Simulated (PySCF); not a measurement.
Geometry relaxation of IF

System: IF (Iodine Monofluoride), SMILES FI.
Method: PBE0-D3(BJ)/def2-SVP geometry optimisation, gas phase (PySCF 2.14.0).

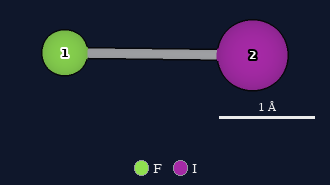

*The structure as given in the input (ball-and-stick view, seen at a tilt; atoms are numbered from 1 in the order of the input).*

Bond lengths as drawn: F–I 1.98 Å.

### The input
```
{"job": {"xc": "PBE0", "basis": "def2-SVP", "d3": "d3bj", "grid": 1, "maxiter": 30, "shake": 0.01, "kind": "geom"}, "charge": 0, "multiplicity": 1}
F      0.997870    -0.028480     0.001370
I     -0.980380    -0.000340    -0.013500
```

The first line tells a small driver script what to run in PySCF; the rest is the geometry in Å.

Run as:
```bash
OMP_NUM_THREADS=1 python <driver script> task.json out
```

### Output
```
step   0  E = -397.32845775  max force = 0.016073
step   1  E = -397.32893156  max force = 0.007924
step   2  E = -397.32904838  max force = 0.000740
step   3  E = -397.32904975  max force = 0.000031
optimisation converged
```

### Trajectory as extended XYZ (Å, eV, eV/Å), 4 frames, from step=0 to step=3
```
2
Properties=species:S:1:pos:R:3:forces:R:3 step=0 energy=-10811.85804
F     0.9979   -0.0285    0.0014   -0.8265   0.0119  -0.0063
I    -0.9804   -0.0003   -0.0135    0.8265  -0.0119   0.0063
2
Properties=species:S:1:pos:R:3:forces:R:3 step=1 energy=-10811.87093
F     0.9711   -0.0280    0.0011    0.4074  -0.0043   0.0022
I    -0.9537   -0.0008   -0.0132   -0.4074   0.0043  -0.0022
2
Properties=species:S:1:pos:R:3:forces:R:3 step=2 energy=-10811.87411
F     0.9800   -0.0277    0.0009   -0.0381   0.0016  -0.0009
I    -0.9625   -0.0011   -0.0131    0.0381  -0.0016   0.0009
2
Properties=species:S:1:pos:R:3:forces:R:3 step=3 energy=-10811.87415
F     0.9792   -0.0273    0.0007   -0.0016   0.0011  -0.0006
I    -0.9617   -0.0015   -0.0128    0.0016  -0.0011   0.0006
```

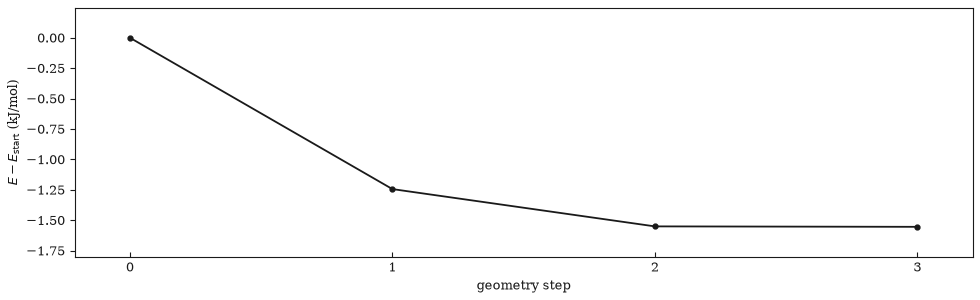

*Progress of the relaxation, step by step (steps are counted from 0).*

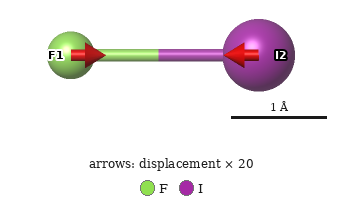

*The starting structure with the displacements as red arrows, magnified 20 times (ball-and-stick view, seen at a tilt). The two geometries are laid on each other by the best rigid fit.*

The largest moves after the best rigid fit, 0.019 Å, are those of F1 and I2. Largest moves by element: F 0.019 Å, I 0.019 Å. Distances before and after: F1–I2 1.979 → 1.941 Å. Over 3 geometry steps the energy falls by 1.55 kJ/mol. Largest force component: 0.83 eV/Å at the start, 0.0016 eV/Å at the end. (Atoms are counted from 1 in the order of the input.)

### Results in brief

```csv
quantity,value
outcome,converged
total energy,−397.329050 hartree
dipole moment,2.25 D
point group,Cinfv
hardware,"1 CPU thread, shared host"
wall time,5.5 s
peak memory,0.25 GiB
```

Hardware: one thread of Arm Neoverse N1. The machine was shared with other jobs.
